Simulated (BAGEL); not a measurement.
# [BF4]− (SMILES F[B-](F)(F)F): HF/3-21G (density fitting with qzvpp-jkfit)

What is the vertical singlet–triplet gap of [BF4]− at HF/3-21G (density fitting with qzvpp-jkfit)? 

The calculation is run with BAGEL 1.2.2.

3 further runs of the same task are left out: 1 that didn't finish, 2 set aside as unsound or not needed.

**1. The molecule**

The species is [BF4]− (5 atoms), meant as a singlet with charge -1. As SMILES, `F[B-](F)(F)F`. The shape is that of a GFN2-xTB optimisation.

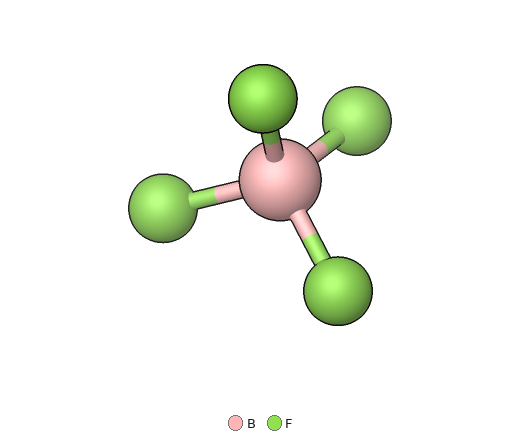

The structure, seen from a chosen angle (boron pink, fluorine green).

**2. The energy at HF/3-21G (density fitting with qzvpp-jkfit)**

The input, job.json:

```json
{ "bagel": [

{
  "title": "molecule",
  "basis": "3-21g",
  "df_basis": "qzvpp-jkfit",
  "angstrom": true,
  "geometry": [
    { "atom": "B", "xyz": [       0.000220,      -0.000290,      -0.000010 ] },
    { "atom": "F", "xyz": [       0.010510,      -0.018630,       1.389730 ] },
    { "atom": "F", "xyz": [       1.306820,       0.011170,      -0.473790 ] },
    { "atom": "F", "xyz": [      -0.662480,       1.138520,      -0.442770 ] },
    { "atom": "F", "xyz": [      -0.655070,      -1.130770,      -0.473170 ] }
  ]
},

{
  "title": "hf",
  "charge": -1
},

{
  "title": "print",
  "file": "orbitals.molden",
  "orbitals": true
}

]}
```

Launch:

```
BAGEL_NUM_THREADS=1 BAGEL job.json > job.out
```

Standard output:

```text
* using 1 threads per process

  ===============================================================
  ===============================================================

  *** Geometry ***

  { "atom" : "B", "xyz" : [      0.000416,     -0.000548,     -0.000019 ] },
  { "atom" : "F", "xyz" : [      0.019861,     -0.035206,      2.626209 ] },
  { "atom" : "F", "xyz" : [      2.469532,      0.021108,     -0.895333 ] },
  { "atom" : "F", "xyz" : [     -1.251906,      2.151491,     -0.836714 ] },
  { "atom" : "F", "xyz" : [     -1.237903,     -2.136846,     -0.894162 ] },

  Number of auxiliary basis functions:      383

  Since a DF basis is specified, we compute 2- and 3-index integrals:
    o Being stored without compression. Storage requirement is 0.006 GB

  Number of basis functions:       45
  Number of electrons      :       41

    * METHOD: MOLECULE                             0.09

  *** RHF ***

  === Nuclear Repulsion ===
   181.8453382141

      * DIIS with orbital gradients will be used.

  === RHF iteration (3-21g) ===
      0       -420.27798609          0.03922363           0.02
      1       -420.44313044          0.01987903           0.02
      2       -420.49132833          0.00079782           0.02
      3       -420.49151792          0.00006834           0.02
      4       -420.49151965          0.00000931           0.02
      5       -420.49151968          0.00000122           0.02
      6       -420.49151969          0.00000025           0.02
      7       -420.49151969          0.00000008           0.02
      8       -420.49151969          0.00000002           0.02
      9       -420.49151969          0.00000000           0.02
    * SCF iteration converged.

    * Permanent dipole moment:
           (   -0.000805,     0.001240,     0.000053) a.u.

    * METHOD: HF                                   0.25

    * METHOD: PRINT                                0.01

  ===============================================================
```

Wall time 0.46 s (1 thread of Arm Neoverse V1, shared host).

**3. The triplet, same level**

The input, calc.json:

```json
{ "bagel": [

{
  "title": "molecule",
  "basis": "3-21g",
  "df_basis": "qzvpp-jkfit",
  "angstrom": true,
  "geometry": [
    { "atom": "B", "xyz": [    0.000220,   -0.000290,   -0.000010 ] },
    { "atom": "F", "xyz": [    0.010510,   -0.018630,    1.389730 ] },
    { "atom": "F", "xyz": [    1.306820,    0.011170,   -0.473790 ] },
    { "atom": "F", "xyz": [   -0.662480,    1.138520,   -0.442770 ] },
    { "atom": "F", "xyz": [   -0.655070,   -1.130770,   -0.473170 ] }
  ]
},
{ "title": "uhf", "charge": -1, "nopen": 2 },
{ "title": "print", "file": "orbitals.molden", "orbitals": true }

]}
```

Launch:

```
BAGEL_NUM_THREADS=1 BAGEL calc.json > calc.out
```

Standard output:

```text
* using 1 threads per process

  ===============================================================
  ===============================================================

  *** Geometry ***

  { "atom" : "B", "xyz" : [      0.000416,     -0.000548,     -0.000019 ] },
  { "atom" : "F", "xyz" : [      0.019861,     -0.035206,      2.626209 ] },
  { "atom" : "F", "xyz" : [      2.469532,      0.021108,     -0.895333 ] },
  { "atom" : "F", "xyz" : [     -1.251906,      2.151491,     -0.836714 ] },
  { "atom" : "F", "xyz" : [     -1.237903,     -2.136846,     -0.894162 ] },

  Number of auxiliary basis functions:      383

  Since a DF basis is specified, we compute 2- and 3-index integrals:
    o Being stored without compression. Storage requirement is 0.006 GB

  Number of basis functions:       45
  Number of electrons      :       41

    * METHOD: MOLECULE                             0.09

  *** Open-shell HF ***

  === Nuclear Repulsion ===
   181.8453382141

      * DIIS with orbital gradients will be used.

  === UHF iteration (3-21g) ===
      0       -419.66500573          0.06239358           0.04
      1       -419.79687823          0.03162780           0.04
      2       -419.83163827          0.01734182           0.04
      3       -419.84795526          0.00367948           0.04
      4       -419.85780101          0.00372124           0.04
      5       -419.86519170          0.00336611           0.04
      6       -419.87949897          0.00327681           0.04
      7       -419.88841379          0.00167017           0.04
      8       -419.88896728          0.00225928           0.04
      9       -419.88933836          0.00227039           0.04
     10       -419.88989498          0.00172356           0.04
     11       -419.89007809          0.00158580           0.04
     12       -419.88991672          0.00144246           0.04
     13       -419.88969304          0.00068154           0.04
     14       -419.88963697          0.00040777           0.04
     15       -419.88972683          0.00023637           0.04
     16       -419.88977446          0.00018794           0.04
     17       -419.88980229          0.00015128           0.04
     18       -419.88981635          0.00012731           0.04
     19       -419.88982825          0.00009384           0.04
     20       -419.88983790          0.00006304           0.04
     21       -419.88984122          0.00004435           0.04
     22       -419.88984211          0.00004388           0.04
     23       -419.88984271          0.00004576           0.04
     24       -419.88984195          0.00004029           0.04
     25       -419.88984158          0.00003837           0.04
     26       -419.88984195          0.00001979           0.04
[... 36 lines of this table left out ...]
     63       -419.88984299          0.00000011           0.04
     64       -419.88984299          0.00000010           0.04
     65       -419.88984299          0.00000009           0.04
     66       -419.88984299          0.00000007           0.04
     67       -419.88984299          0.00000007           0.04
     68       -419.88984299          0.00000006           0.04
     69       -419.88984299          0.00000006           0.04
     70       -419.88984299          0.00000006           0.04
     71       -419.88984299          0.00000005           0.04
     72       -419.88984299          0.00000003           0.04
     73       -419.88984299          0.00000002           0.04
     74       -419.88984299          0.00000001           0.04
     75       -419.88984299          0.00000001           0.04
    * SCF iteration converged.

    * S^2 (UHF) is 2.0121

    * Permanent dipole moment:
           (   -0.056263,     0.103226,     0.086183) a.u.

    * METHOD: UHF                                  2.93

    * METHOD: PRINT                                0.01

  ===============================================================
```

Run time: 3.3 s. Hardware: 1 thread of Arm Neoverse V1, shared host.

**4. Outcome**

Level: HF/3-21G (density fitting with qzvpp-jkfit).

| quantity | value |
| --- | --- |
| singlet: total energy | -420.49152 Eh |
| singlet: HOMO energy | -9.15 eV |
| singlet: LUMO energy | 18.44 eV |
| singlet: HOMO–LUMO gap (to an unbound level, set by the basis) | 27.59 eV |
| triplet: total energy | -419.88984 Eh |
| triplet: ⟨S²⟩ | 2.012 |
| vertical energy of the triplet above the singlet | 16.372 eV |

At this shape the triplet lies 16.37 eV (1580 kJ/mol) above the singlet. For an anion a state so high probably lies above electron detachment.
